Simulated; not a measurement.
Molecular dynamics, with input and output: BH$_{5}$S (part 1 of 3)

BH$_{5}$S, computed with RKS PBE/def2-SVP.

It belongs to a series of runs on one base structure; here: dynamics from the highest image of the converged band. Figures and captions count atoms from 1; the log counts them from 0 in places.

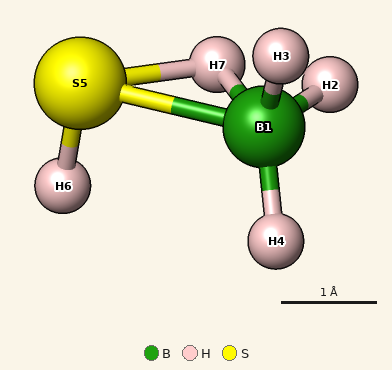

The input geometry (ball-and-stick view, seen at a tilt; atoms are numbered from 1 in the order of the input).

## Input
```yaml
crystal:
  periodic: [false, false, false]
  atoms:
    - { symbol: B, position_ang: [-0.026082, -0.211876, 0.08089] }
    - { symbol: H, position_ang: [-0.272262, 0.15334, 1.282] }
    - { symbol: H, position_ang: [1.021136, 0.305064, -0.248721] }
    - { symbol: H, position_ang: [-1.040532, -0.1423, -0.578222] }
    - { symbol: S, position_ang: [0.491054, -2.207663, 0.344132] }
    - { symbol: H, position_ang: [-0.775449, -2.710719, 0.393974] }
    - { symbol: H, position_ang: [0.066137, -1.023047, 1.269247] }
basis:
  gaussian: { orbitals: def2-SVP }
hamiltonian:
  xc: pbe
md:
  timestep: 0.5
  n_steps: 200
  ensemble: nve
  temperature: 300.0
  initial_velocities: maxwell_boltzmann
  seed: 7827
```

Launch command:
```bash
dft run input.yaml --threads 1 --pin off --max-ram 2048MiB --backend cpu --events-out ev --progress --plain --runs-dir out
```

## The program's output
```
Engine: dft, x86_64-unknown-linux-gnu
Functional definition: PBE
  parameter kappa = 0.804
  parameter beta = 0.06672455060314922
  exchange = pbe_x(kappa = kappa, mu = beta*pi^2/3)
  correlation = pbe_c(beta = beta)
649 factors; their error is unknown
mean field evaluation 1: about -11578.1020 eV, gradient 3.1e1 eV
mean field evaluation 2: about -11573.9839 eV, gradient 4.5e1 eV
mean field evaluation 4: about -11581.7140 eV, gradient 2.7e0 eV
mean field evaluation 8: about -11581.7113 eV, gradient 2.7e-2 eV
mean field -11581.71129570 eV, -425.6200397509 hartree, gradient 1.1e-5 eV, S^2 0.000000; 0 other end points of the search recorded, 0 dependent functions left out
the calculation of the forces begins
reference -11581.71132302 eV, -425.6200407553 hartree; 13, 13 occupied and 44, 44 virtual orbitals, 649 factors
md step     0: t =     0.00 fs  T =   300.0 K  F+E_penalty+E_count = -11581.71129570 eV  E_kin = 0.193890 eV  conserved = -11581.51740570 eV  (25 SCF iters)
these checks for a lower state are left out or cut short: starts, cluster_reference, orbital_swaps, neighbouring_geometries, increment
649 factors; their error is unknown
mean field evaluation 16: about -11581.7358 eV, gradient 5.6e-1 eV
mean field -11581.70974642 eV, -425.6199828162 hartree, gradient 1.1e-5 eV, S^2 0.000000; 0 other end points of the search recorded, 0 dependent functions left out
the calculation of the forces begins
reference -11581.70977378 eV, -425.6199838215 hartree; 13, 13 occupied and 44, 44 virtual orbitals, 649 factors
md step     1: t =     0.50 fs  T =   297.6 K  F+E_penalty+E_count = -11581.70974642 eV  E_kin = 0.192345 eV  conserved = -11581.51740170 eV  (29 SCF iters)
[... from here on the SCF iterations and repeated set-up lines of each step are left out, up to the last step ...]
md step     2: t =     1.00 fs  T =   290.3 K  F+E_penalty+E_count = -11581.70499669 eV  E_kin = 0.187613 eV  conserved = -11581.51738391 eV  (29 SCF iters)
md step     3: t =     1.50 fs  T =   278.5 K  F+E_penalty+E_count = -11581.69733992 eV  E_kin = 0.179986 eV  conserved = -11581.51735404 eV  (28 SCF iters)
md step     4: t =     2.00 fs  T =   263.0 K  F+E_penalty+E_count = -11581.68726019 eV  E_kin = 0.169945 eV  conserved = -11581.51731551 eV  (28 SCF iters)
md step     5: t =     2.50 fs  T =   244.6 K  F+E_penalty+E_count = -11581.67537712 eV  E_kin = 0.158104 eV  conserved = -11581.51727278 eV  (28 SCF iters)
md step     6: t =     3.00 fs  T =   224.6 K  F+E_penalty+E_count = -11581.66237535 eV  E_kin = 0.145145 eV  conserved = -11581.51723043 eV  (29 SCF iters)
md step     7: t =     3.50 fs  T =   203.8 K  F+E_penalty+E_count = -11581.64893233 eV  E_kin = 0.131740 eV  conserved = -11581.51719228 eV  (29 SCF iters)
md step     8: t =     4.00 fs  T =   183.3 K  F+E_penalty+E_count = -11581.63565743 eV  E_kin = 0.118497 eV  conserved = -11581.51716090 eV  (28 SCF iters)
md step     9: t =     4.50 fs  T =   163.9 K  F+E_penalty+E_count = -11581.62305131 eV  E_kin = 0.105914 eV  conserved = -11581.51713734 eV  (29 SCF iters)
md step    10: t =     5.00 fs  T =   146.0 K  F+E_penalty+E_count = -11581.61148923 eV  E_kin = 0.094368 eV  conserved = -11581.51712124 eV  (29 SCF iters)
md step    11: t =     5.50 fs  T =   130.1 K  F+E_penalty+E_count = -11581.60122670 eV  E_kin = 0.084115 eV  conserved = -11581.51711123 eV  (28 SCF iters)
md step    12: t =     6.00 fs  T =   116.5 K  F+E_penalty+E_count = -11581.59242197 eV  E_kin = 0.075316 eV  conserved = -11581.51710551 eV  (29 SCF iters)
md step    13: t =     6.50 fs  T =   105.3 K  F+E_penalty+E_count = -11581.58516702 eV  E_kin = 0.068065 eV  conserved = -11581.51710174 eV  (30 SCF iters)
md step    14: t =     7.00 fs  T =    96.6 K  F+E_penalty+E_count = -11581.57952198 eV  E_kin = 0.062424 eV  conserved = -11581.51709825 eV  (28 SCF iters)
md step    15: t =     7.50 fs  T =    90.4 K  F+E_penalty+E_count = -11581.57554345 eV  E_kin = 0.058450 eV  conserved = -11581.51709388 eV  (29 SCF iters)
md step    16: t =     8.00 fs  T =    87.0 K  F+E_penalty+E_count = -11581.57330377 eV  E_kin = 0.056215 eV  conserved = -11581.51708827 eV  (29 SCF iters)
md step    17: t =     8.50 fs  T =    86.4 K  F+E_penalty+E_count = -11581.57289631 eV  E_kin = 0.055814 eV  conserved = -11581.51708204 eV  (25 SCF iters)
md step    18: t =     9.00 fs  T =    88.7 K  F+E_penalty+E_count = -11581.57442492 eV  E_kin = 0.057348 eV  conserved = -11581.51707688 eV  (29 SCF iters)
md step    19: t =     9.50 fs  T =    94.2 K  F+E_penalty+E_count = -11581.57797753 eV  E_kin = 0.060902 eV  conserved = -11581.51707504 eV  (29 SCF iters)
md step    20: t =    10.00 fs  T =   102.9 K  F+E_penalty+E_count = -11581.58358867 eV  E_kin = 0.066509 eV  conserved = -11581.51707921 eV  (29 SCF iters)
md step    21: t =    10.50 fs  T =   114.7 K  F+E_penalty+E_count = -11581.59119780 eV  E_kin = 0.074106 eV  conserved = -11581.51709155 eV  (28 SCF iters)
md step    22: t =    11.00 fs  T =   129.2 K  F+E_penalty+E_count = -11581.60061562 eV  E_kin = 0.083502 eV  conserved = -11581.51711323 eV  (28 SCF iters)
md step    23: t =    11.50 fs  T =   146.0 K  F+E_penalty+E_count = -11581.61150844 eV  E_kin = 0.094365 eV  conserved = -11581.51714351 eV  (28 SCF iters)
md step    24: t =    12.00 fs  T =   164.4 K  F+E_penalty+E_count = -11581.62341062 eV  E_kin = 0.106231 eV  conserved = -11581.51717982 eV  (27 SCF iters)
md step    25: t =    12.50 fs  T =   183.4 K  F+E_penalty+E_count = -11581.63576557 eV  E_kin = 0.118547 eV  conserved = -11581.51721815 eV  (27 SCF iters)
md step    26: t =    13.00 fs  T =   202.3 K  F+E_penalty+E_count = -11581.64798929 eV  E_kin = 0.130735 eV  conserved = -11581.51725384 eV  (27 SCF iters)
md step    27: t =    13.50 fs  T =   220.1 K  F+E_penalty+E_count = -11581.65954295 eV  E_kin = 0.142260 eV  conserved = -11581.51728272 eV  (26 SCF iters)
md step    28: t =    14.00 fs  T =   236.3 K  F+E_penalty+E_count = -11581.66999740 eV  E_kin = 0.152696 eV  conserved = -11581.51730184 eV  (27 SCF iters)
md step    29: t =    14.50 fs  T =   250.3 K  F+E_penalty+E_count = -11581.67907592 eV  E_kin = 0.161765 eV  conserved = -11581.51731079 eV  (27 SCF iters)
md step    30: t =    15.00 fs  T =   262.0 K  F+E_penalty+E_count = -11581.68666401 eV  E_kin = 0.169353 eV  conserved = -11581.51731057 eV  (27 SCF iters)
md step    31: t =    15.50 fs  T =   271.5 K  F+E_penalty+E_count = -11581.69279034 eV  E_kin = 0.175487 eV  conserved = -11581.51730377 eV  (27 SCF iters)
md step    32: t =    16.00 fs  T =   279.0 K  F+E_penalty+E_count = -11581.69758458 eV  E_kin = 0.180291 eV  conserved = -11581.51729353 eV  (27 SCF iters)
md step    33: t =    16.50 fs  T =   284.6 K  F+E_penalty+E_count = -11581.70122682 eV  E_kin = 0.183944 eV  conserved = -11581.51728264 eV  (28 SCF iters)
md step    34: t =    17.00 fs  T =   288.8 K  F+E_penalty+E_count = -11581.70390255 eV  E_kin = 0.186630 eV  conserved = -11581.51727286 eV  (26 SCF iters)
md step    35: t =    17.50 fs  T =   291.7 K  F+E_penalty+E_count = -11581.70577347 eV  E_kin = 0.188509 eV  conserved = -11581.51726462 eV  (27 SCF iters)
md step    36: t =    18.00 fs  T =   293.5 K  F+E_penalty+E_count = -11581.70696878 eV  E_kin = 0.189711 eV  conserved = -11581.51725746 eV  (23 SCF iters)
md step    37: t =    18.50 fs  T =   294.5 K  F+E_penalty+E_count = -11581.70759415 eV  E_kin = 0.190344 eV  conserved = -11581.51724991 eV  (27 SCF iters)
md step    38: t =    19.00 fs  T =   294.8 K  F+E_penalty+E_count = -11581.70775364 eV  E_kin = 0.190513 eV  conserved = -11581.51724040 eV  (27 SCF iters)
md step    39: t =    19.50 fs  T =   294.5 K  F+E_penalty+E_count = -11581.70757558 eV  E_kin = 0.190348 eV  conserved = -11581.51722750 eV  (27 SCF iters)
md step    40: t =    20.00 fs  T =   294.0 K  F+E_penalty+E_count = -11581.70723590 eV  E_kin = 0.190025 eV  conserved = -11581.51721045 eV  (27 SCF iters)
md step    41: t =    20.50 fs  T =   293.6 K  F+E_penalty+E_count = -11581.70697312 eV  E_kin = 0.189784 eV  conserved = -11581.51718910 eV  (27 SCF iters)
md step    42: t =    21.00 fs  T =   293.9 K  F+E_penalty+E_count = -11581.70709269 eV  E_kin = 0.189929 eV  conserved = -11581.51716404 eV  (27 SCF iters)
md step    43: t =    21.50 fs  T =   295.3 K  F+E_penalty+E_count = -11581.70795879 eV  E_kin = 0.190822 eV  conserved = -11581.51713672 eV  (27 SCF iters)
md step    44: t =    22.00 fs  T =   298.4 K  F+E_penalty+E_count = -11581.70997390 eV  E_kin = 0.192864 eV  conserved = -11581.51710945 eV  (27 SCF iters)
md step    45: t =    22.50 fs  T =   304.0 K  F+E_penalty+E_count = -11581.71354598 eV  E_kin = 0.196461 eV  conserved = -11581.51708460 eV  (26 SCF iters)
md step    46: t =    23.00 fs  T =   312.5 K  F+E_penalty+E_count = -11581.71904834 eV  E_kin = 0.201983 eV  conserved = -11581.51706532 eV  (27 SCF iters)
md step    47: t =    23.50 fs  T =   324.5 K  F+E_penalty+E_count = -11581.72677336 eV  E_kin = 0.209719 eV  conserved = -11581.51705434 eV  (27 SCF iters)
md step    48: t =    24.00 fs  T =   340.1 K  F+E_penalty+E_count = -11581.73688974 eV  E_kin = 0.219836 eV  conserved = -11581.51705380 eV  (26 SCF iters)
md step    49: t =    24.50 fs  T =   359.5 K  F+E_penalty+E_count = -11581.74941031 eV  E_kin = 0.232346 eV  conserved = -11581.51706452 eV  (27 SCF iters)
md step    50: t =    25.00 fs  T =   382.3 K  F+E_penalty+E_count = -11581.76417901 eV  E_kin = 0.247093 eV  conserved = -11581.51708584 eV  (27 SCF iters)
md step    51: t =    25.50 fs  T =   408.1 K  F+E_penalty+E_count = -11581.78088147 eV  E_kin = 0.263766 eV  conserved = -11581.51711552 eV  (27 SCF iters)
md step    52: t =    26.00 fs  T =   436.2 K  F+E_penalty+E_count = -11581.79907861 eV  E_kin = 0.281928 eV  conserved = -11581.51715037 eV  (26 SCF iters)
md step    53: t =    26.50 fs  T =   465.8 K  F+E_penalty+E_count = -11581.81825589 eV  E_kin = 0.301069 eV  conserved = -11581.51718680 eV  (26 SCF iters)
md step    54: t =    27.00 fs  T =   496.1 K  F+E_penalty+E_count = -11581.83787745 eV  E_kin = 0.320656 eV  conserved = -11581.51722177 eV  (24 SCF iters)
md step    55: t =    27.50 fs  T =   526.3 K  F+E_penalty+E_count = -11581.85743248 eV  E_kin = 0.340179 eV  conserved = -11581.51725305 eV  (26 SCF iters)
md step    56: t =    28.00 fs  T =   555.8 K  F+E_penalty+E_count = -11581.87646703 eV  E_kin = 0.359187 eV  conserved = -11581.51727976 eV  (26 SCF iters)
md step    57: t =    28.50 fs  T =   583.8 K  F+E_penalty+E_count = -11581.89459840 eV  E_kin = 0.377297 eV  conserved = -11581.51730148 eV  (25 SCF iters)
md step    58: t =    29.00 fs  T =   609.9 K  F+E_penalty+E_count = -11581.91151853 eV  E_kin = 0.394200 eV  conserved = -11581.51731870 eV  (26 SCF iters)
md step    59: t =    29.50 fs  T =   633.9 K  F+E_penalty+E_count = -11581.92699022 eV  E_kin = 0.409659 eV  conserved = -11581.51733124 eV  (26 SCF iters)
md step    60: t =    30.00 fs  T =   655.3 K  F+E_penalty+E_count = -11581.94084561 eV  E_kin = 0.423506 eV  conserved = -11581.51733919 eV  (26 SCF iters)
md step    61: t =    30.50 fs  T =   674.1 K  F+E_penalty+E_count = -11581.95298453 eV  E_kin = 0.435642 eV  conserved = -11581.51734250 eV  (26 SCF iters)
md step    62: t =    31.00 fs  T =   690.1 K  F+E_penalty+E_count = -11581.96337270 eV  E_kin = 0.446031 eV  conserved = -11581.51734178 eV  (26 SCF iters)
md step    63: t =    31.50 fs  T =   703.5 K  F+E_penalty+E_count = -11581.97203451 eV  E_kin = 0.454697 eV  conserved = -11581.51733766 eV  (26 SCF iters)
md step    64: t =    32.00 fs  T =   714.4 K  F+E_penalty+E_count = -11581.97904197 eV  E_kin = 0.461711 eV  conserved = -11581.51733102 eV  (26 SCF iters)
md step    65: t =    32.50 fs  T =   722.9 K  F+E_penalty+E_count = -11581.98450164 eV  E_kin = 0.467179 eV  conserved = -11581.51732247 eV  (26 SCF iters)
md step    66: t =    33.00 fs  T =   729.1 K  F+E_penalty+E_count = -11581.98854625 eV  E_kin = 0.471234 eV  conserved = -11581.51731197 eV  (27 SCF iters)
md step    67: t =    33.50 fs  T =   733.5 K  F+E_penalty+E_count = -11581.99133714 eV  E_kin = 0.474038 eV  conserved = -11581.51729882 eV  (27 SCF iters)
md step    68: t =    34.00 fs  T =   736.2 K  F+E_penalty+E_count = -11581.99307869 eV  E_kin = 0.475798 eV  conserved = -11581.51728115 eV  (27 SCF iters)
md step    69: t =    34.50 fs  T =   737.7 K  F+E_penalty+E_count = -11581.99404371 eV  E_kin = 0.476786 eV  conserved = -11581.51725778 eV  (27 SCF iters)
md step    70: t =    35.00 fs  T =   738.6 K  F+E_penalty+E_count = -11581.99459570 eV  E_kin = 0.477368 eV  conserved = -11581.51722817 eV  (27 SCF iters)
md step    71: t =    35.50 fs  T =   739.6 K  F+E_penalty+E_count = -11581.99519868 eV  E_kin = 0.478006 eV  conserved = -11581.51719286 eV  (27 SCF iters)
md step    72: t =    36.00 fs  T =   741.5 K  F+E_penalty+E_count = -11581.99640504 eV  E_kin = 0.479251 eV  conserved = -11581.51715442 eV  (27 SCF iters)
md step    73: t =    36.50 fs  T =   745.3 K  F+E_penalty+E_count = -11581.99881680 eV  E_kin = 0.481700 eV  conserved = -11581.51711651 eV  (24 SCF iters)
md step    74: t =    37.00 fs  T =   751.9 K  F+E_penalty+E_count = -11582.00302836 eV  E_kin = 0.485945 eV  conserved = -11581.51708329 eV  (26 SCF iters)
md step    75: t =    37.50 fs  T =   762.0 K  F+E_penalty+E_count = -11582.00956109 eV  E_kin = 0.492502 eV  conserved = -11581.51705872 eV  (25 SCF iters)
md step    76: t =    38.00 fs  T =   776.4 K  F+E_penalty+E_count = -11582.01880137 eV  E_kin = 0.501755 eV  conserved = -11581.51704603 eV  (26 SCF iters)
md step    77: t =    38.50 fs  T =   795.1 K  F+E_penalty+E_count = -11582.03095052 eV  E_kin = 0.513903 eV  conserved = -11581.51704712 eV  (26 SCF iters)
md step    78: t =    39.00 fs  T =   818.4 K  F+E_penalty+E_count = -11582.04599289 eV  E_kin = 0.528930 eV  conserved = -11581.51706279 eV  (27 SCF iters)
md step    79: t =    39.50 fs  T =   845.7 K  F+E_penalty+E_count = -11582.06368426 eV  E_kin = 0.546592 eV  conserved = -11581.51709222 eV  (27 SCF iters)
md step    80: t =    40.00 fs  T =   876.4 K  F+E_penalty+E_count = -11582.08356449 eV  E_kin = 0.566431 eV  conserved = -11581.51713325 eV  (27 SCF iters)
md step    81: t =    40.50 fs  T =   909.5 K  F+E_penalty+E_count = -11582.10499380 eV  E_kin = 0.587812 eV  conserved = -11581.51718178 eV  (27 SCF iters)
md step    82: t =    41.00 fs  T =   943.8 K  F+E_penalty+E_count = -11582.12721378 eV  E_kin = 0.609981 eV  conserved = -11581.51723320 eV  (27 SCF iters)
md step    83: t =    41.50 fs  T =   978.1 K  F+E_penalty+E_count = -11582.14942269 eV  E_kin = 0.632140 eV  conserved = -11581.51728251 eV  (26 SCF iters)
md step    84: t =    42.00 fs  T =  1011.2 K  F+E_penalty+E_count = -11582.17085630 eV  E_kin = 0.653531 eV  conserved = -11581.51732520 eV  (27 SCF iters)
md step    85: t =    42.50 fs  T =  1042.1 K  F+E_penalty+E_count = -11582.19085904 eV  E_kin = 0.673501 eV  conserved = -11581.51735828 eV  (27 SCF iters)
md step    86: t =    43.00 fs  T =  1070.0 K  F+E_penalty+E_count = -11582.20893097 eV  E_kin = 0.691550 eV  conserved = -11581.51738085 eV  (27 SCF iters)
md step    87: t =    43.50 fs  T =  1094.5 K  F+E_penalty+E_count = -11582.22474188 eV  E_kin = 0.707348 eV  conserved = -11581.51739398 eV  (27 SCF iters)
md step    88: t =    44.00 fs  T =  1115.1 K  F+E_penalty+E_count = -11582.23811371 eV  E_kin = 0.720714 eV  conserved = -11581.51740007 eV  (26 SCF iters)
md step    89: t =    44.50 fs  T =  1132.0 K  F+E_penalty+E_count = -11582.24898265 eV  E_kin = 0.731581 eV  conserved = -11581.51740160 eV  (27 SCF iters)
md step    90: t =    45.00 fs  T =  1144.9 K  F+E_penalty+E_count = -11582.25735807 eV  E_kin = 0.739958 eV  conserved = -11581.51740041 eV  (26 SCF iters)
md step    91: t =    45.50 fs  T =  1154.1 K  F+E_penalty+E_count = -11582.26329140 eV  E_kin = 0.745894 eV  conserved = -11581.51739733 eV  (25 SCF iters)
md step    92: t =    46.00 fs  T =  1159.6 K  F+E_penalty+E_count = -11582.26686007 eV  E_kin = 0.749468 eV  conserved = -11581.51739245 eV  (24 SCF iters)
md step    93: t =    46.50 fs  T =  1161.7 K  F+E_penalty+E_count = -11582.26816301 eV  E_kin = 0.750777 eV  conserved = -11581.51738581 eV  (26 SCF iters)
md step    94: t =    47.00 fs  T =  1160.4 K  F+E_penalty+E_count = -11582.26731964 eV  E_kin = 0.749942 eV  conserved = -11581.51737728 eV  (25 SCF iters)
md step    95: t =    47.50 fs  T =  1156.0 K  F+E_penalty+E_count = -11582.26446948 eV  E_kin = 0.747103 eV  conserved = -11581.51736687 eV  (26 SCF iters)
md step    96: t =    48.00 fs  T =  1148.7 K  F+E_penalty+E_count = -11582.25977209 eV  E_kin = 0.742418 eV  conserved = -11581.51735418 eV  (25 SCF iters)
md step    97: t =    48.50 fs  T =  1138.9 K  F+E_penalty+E_count = -11582.25341436 eV  E_kin = 0.736076 eV  conserved = -11581.51733806 eV  (25 SCF iters)
md step    98: t =    49.00 fs  T =  1126.9 K  F+E_penalty+E_count = -11582.24563018 eV  E_kin = 0.728313 eV  conserved = -11581.51731674 eV  (25 SCF iters)
md step    99: t =    49.50 fs  T =  1113.2 K  F+E_penalty+E_count = -11582.23673043 eV  E_kin = 0.719442 eV  conserved = -11581.51728846 eV  (25 SCF iters)
md step   100: t =    50.00 fs  T =  1098.4 K  F+E_penalty+E_count = -11582.22713174 eV  E_kin = 0.709879 eV  conserved = -11581.51725269 eV  (26 SCF iters)
md step   101: t =    50.50 fs  T =  1083.3 K  F+E_penalty+E_count = -11582.21736604 eV  E_kin = 0.700155 eV  conserved = -11581.51721120 eV  (25 SCF iters)
md step   102: t =    51.00 fs  T =  1069.0 K  F+E_penalty+E_count = -11582.20805562 eV  E_kin = 0.690888 eV  conserved = -11581.51716804 eV  (26 SCF iters)
md step   103: t =    51.50 fs  T =  1056.4 K  F+E_penalty+E_count = -11582.19985128 eV  E_kin = 0.682722 eV  conserved = -11581.51712891 eV  (26 SCF iters)
md step   104: t =    52.00 fs  T =  1046.3 K  F+E_penalty+E_count = -11582.19334572 eV  E_kin = 0.676246 eV  conserved = -11581.51709942 eV  (27 SCF iters)
md step   105: t =    52.50 fs  T =  1039.6 K  F+E_penalty+E_count = -11582.18898726 eV  E_kin = 0.671904 eV  conserved = -11581.51708347 eV  (26 SCF iters)
md step   106: t =    53.00 fs  T =  1036.6 K  F+E_penalty+E_count = -11582.18701906 eV  E_kin = 0.669937 eV  conserved = -11581.51708228 eV  (26 SCF iters)
md step   107: t =    53.50 fs  T =  1037.2 K  F+E_penalty+E_count = -11582.18745929 eV  E_kin = 0.670365 eV  conserved = -11581.51709444 eV  (26 SCF iters)
md step   108: t =    54.00 fs  T =  1041.3 K  F+E_penalty+E_count = -11582.19012143 eV  E_kin = 0.673005 eV  conserved = -11581.51711690 eV  (26 SCF iters)
md step   109: t =    54.50 fs  T =  1048.3 K  F+E_penalty+E_count = -11582.19466062 eV  E_kin = 0.677515 eV  conserved = -11581.51714598 eV  (25 SCF iters)
```

The PBE/def2-SVP dynamics run behind this (7 atoms in its input) took 94 s of wall time on one thread of Intel Xeon 6975P-C (Granite Rapids), with a peak memory of 0.12 GiB. The host was shared with other jobs. The program was a development build.
